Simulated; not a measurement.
C₂H₄LiO₂ (doublet)

```yaml
atoms:
  - { symbol: C, position_ang: [1.2914, -2.0608, 0.1904] }
  - { symbol: C, position_ang: [2.5468, -1.4118, -0.3030] }
  - { symbol: Li, position_ang: [0.1428, -2.5781, 2.0535] }
  - { symbol: O, position_ang: [0.3746, -1.3615, 0.7621] }
  - { symbol: O, position_ang: [1.6077, -3.2300, 1.0862] }
  - { symbol: H, position_ang: [3.1999, -2.1154, -0.8329] }
  - { symbol: H, position_ang: [3.1154, -0.9733, 0.5382] }
  - { symbol: H, position_ang: [2.2785, -0.6019, -0.9892] }
  - { symbol: H, position_ang: [1.9626, -3.9571, 0.5626] }
```

Geometry: PBE0-D3(BJ)/pcseg-1.

Theory: isolated molecule in a Gaussian basis; Kohn-Sham density functional theory, functional PBE0.

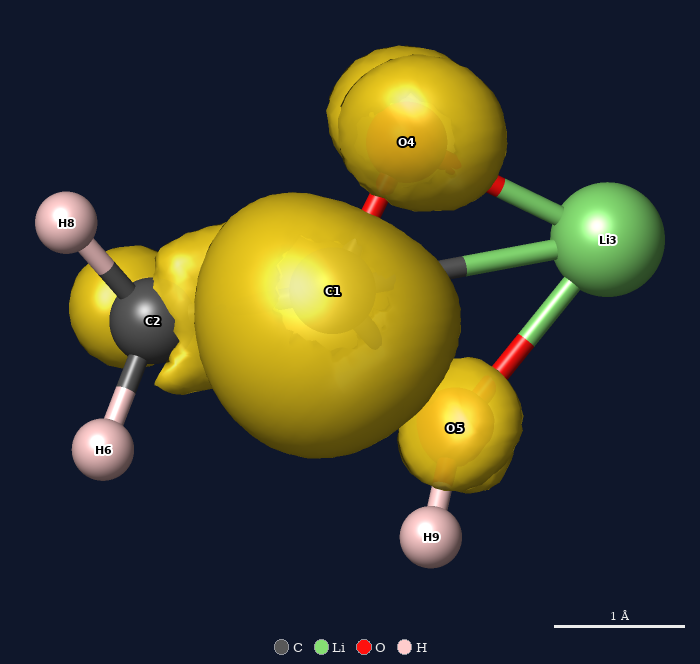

Figure 1. Isosurfaces of the spin density at +0.02 (yellow) and −0.02 e/Å³ (cyan), seen across its widest extent.

Which atoms carry the spin?

The unpaired spin (1 electron) lies mostly on C1 (about 0.6) and O4 (about 0.2), in electrons by Hirshfeld's partition.

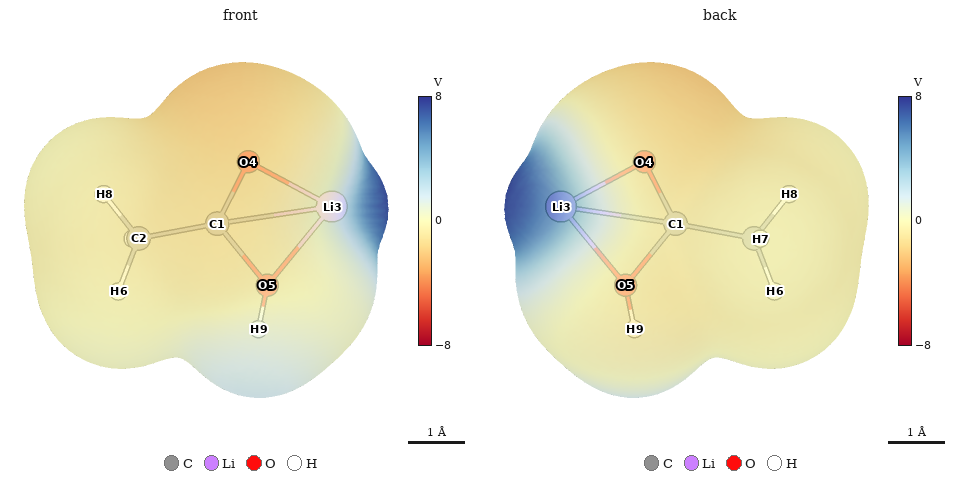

Figure 2. The molecular electrostatic potential painted on the density surface at 0.001 e/bohr³, seen from the front and from behind; the colour scale runs from red (negative) to blue (positive).

Describe the electrostatic potential map.

The most negative region (about −2.1 V, or −48 kcal/mol for a unit charge) lies over O4, the most positive (about +7.3 V, or +168 kcal/mol for a unit charge) over Li3. O4 is a likely acceptor of a hydrogen bond.

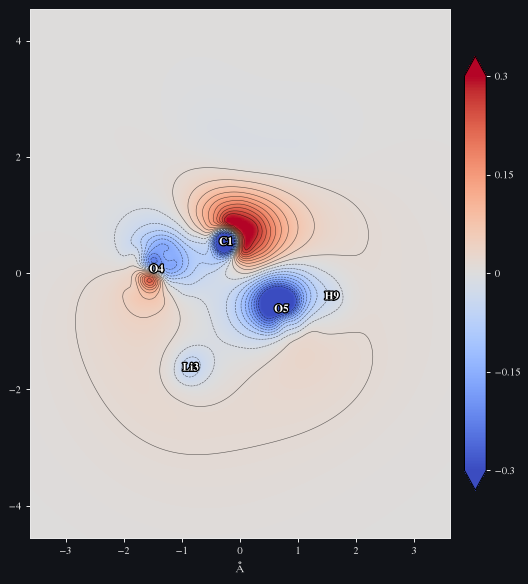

Figure 3. The HOMO (α) on the plane of atoms C1, Li3 and O4 (values in Å⁻³ᐟ²; the overall sign is arbitrary).

Describe this orbital and give its energy.

It lies mainly on C1 (about 45 %), O4 (about 25 %), C2 (about 10 %) and O5 (about 10 %); π-antibonding (π*) across C1–O4. Its energy is −3.60 eV.

The run behind this (9 atoms in its input) took 8.7 s of wall time on 2 threads of Arm Neoverse V1. Launch command: `dft run input.yaml --threads 2 --pin off --max-ram 4350MiB --events-out events.jsonl --progress --plain --runs-dir runs`. The host was shared, and the program was a development build.
